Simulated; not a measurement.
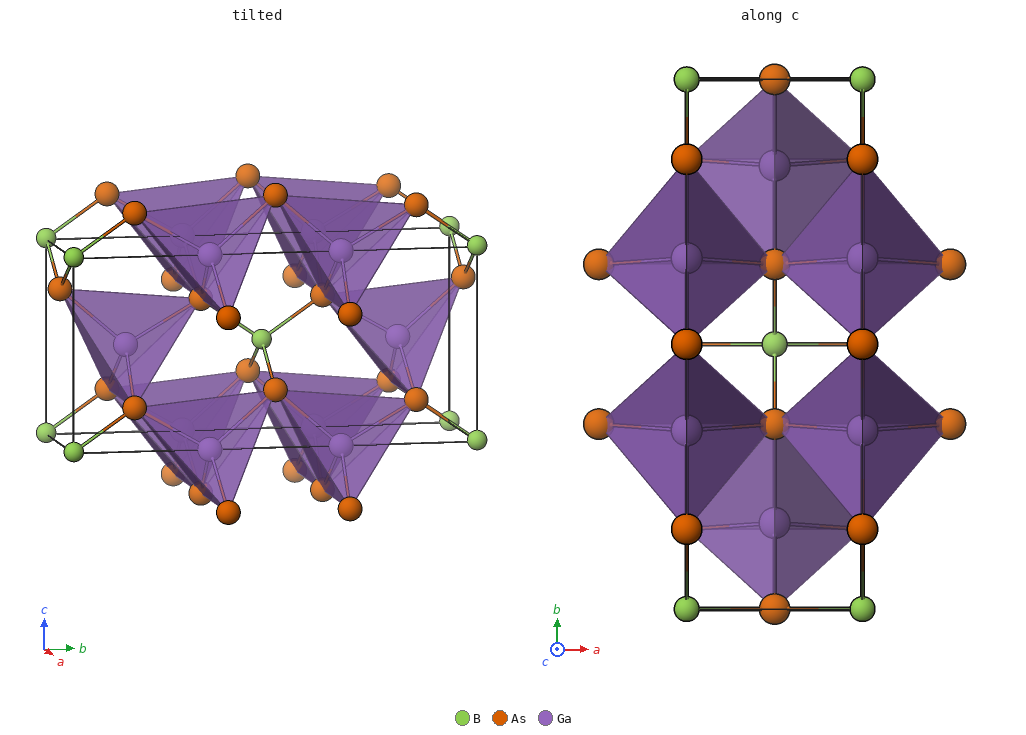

Polyhedral representation of a periodic structure, projected slightly off an axis and along the c axis. The wireframe shows the conventional unit cell. Some atoms of the next cells are drawn as well.

Ga2BAs3, space group Imm2 (No. 44), a = 3.773 Å, b = 11.367 Å, c = 5.431 Å, α = 90.00°, β = 90.00°, γ = 90.00°. The structure comes from a structure type filled with these elements by a generator (whether the compound takes this form wasn't checked). Earlier steps of the study, as a rule a relaxation of our own, may have changed the cell and positions, so they can lie some per cent off the listed ones. An electronic-structure calculation with the program was run on it.

This one geometry was computed with an electronic-structure code (DFT, plane waves, PAW) at five levels of theory: HSE06, PBE0, PBE, PBE with spin-orbit coupling and r2SCAN. It was relaxed beforehand with r2SCAN.

### Which level gives the highest pressure at this volume, and what does that say about its equilibrium volume?

Highest: PBE (2.6 GPa) and PBE with spin-orbit coupling (2.6 GPa), which points to the largest equilibrium volume. Lowest, with the smallest volume: HSE06 (0.2 GPa), PBE0 (0.0 GPa) and r2SCAN (0.0 GPa). Levels within 0.5 GPa of each other can't be told apart.

### How does the band gap change with the level of theory?

PBE with spin-orbit coupling: a gap of 0.51 eV, indirect; PBE: a gap of 0.55 eV, indirect; r2SCAN: a gap of 0.79 eV, indirect; HSE06: a gap of 1.21 eV, indirect; PBE0: a gap of 1.84 eV, indirect.

### Collect the results in a table.

| level | cutoff (eV) | k-mesh of the run's cell | gap (eV) | pressure (GPa) |
| --- | --- | --- | --- | --- |
| HSE06 | 420 | 6×6×6 | 1.21 | 0.2 |
| PBE0 | 420 | 6×6×6 | 1.84 | 0.0 |
| PBE | 420 | 8×8×8 | 0.55 | 2.6 |
| PBE with spin-orbit coupling | 420 | 8×8×8 | 0.51 | 2.6 |
| r2SCAN | 500 | 8×8×8 | 0.79 | 0.0 |

Gaps are taken on the k-mesh, the band path or extra points of each run.

Time and hardware: 5 timed runs behind this (inputs of 6 atoms) took 22 s to 7.5 min of wall time each (median 92 s), on 4 threads of Arm Neoverse V2. For example: PBE band structure, 22 s; r2SCAN single point, 35 s; HSE06 single point, 7.2 min; PBE0 single point, 7.5 min. Launch command: `dft run input.yaml --threads 4 --pin off --max-ram 6451MiB --backend cpu --events-out ev --progress --plain --runs-dir out`. This isn't a like-for-like benchmark. The hosts were shared, so the times are rough. The program was a development build.
